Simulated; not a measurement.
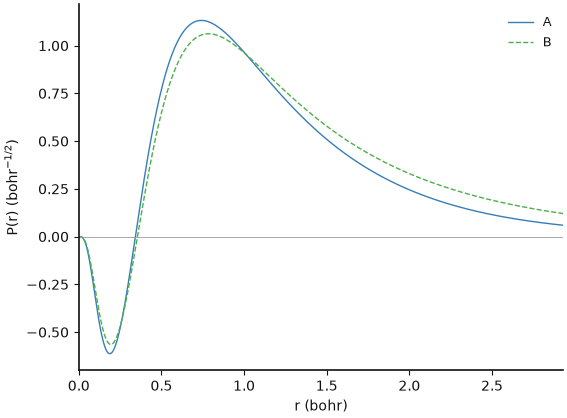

Two nuclei with the same 102 electrons, [Rn] 5f14 7s2, were computed: No; Rf²⁺. Theory: scalar-relativistic Kohn-Sham, LB94 model potential, spin-unpolarised, spherical densities, finite nucleus (computed with the in-house radial solver).

The plot shows P(r) = r R(r) of the 5f orbital in both runs (large components where relativistic).

> Assign A and B.

A is Rf²⁺ (⟨r⟩ = 0.931 bohr, eigenvalue −43.9 eV); B is No (⟨r⟩ = 1.05 bohr, eigenvalue −11.6 eV). The larger nuclear charge pulls the orbital in.

Of two timed runs behind this, the shorter needed 4.2 s of wall time and the longer 4.5 s, on one thread (processor not recorded).
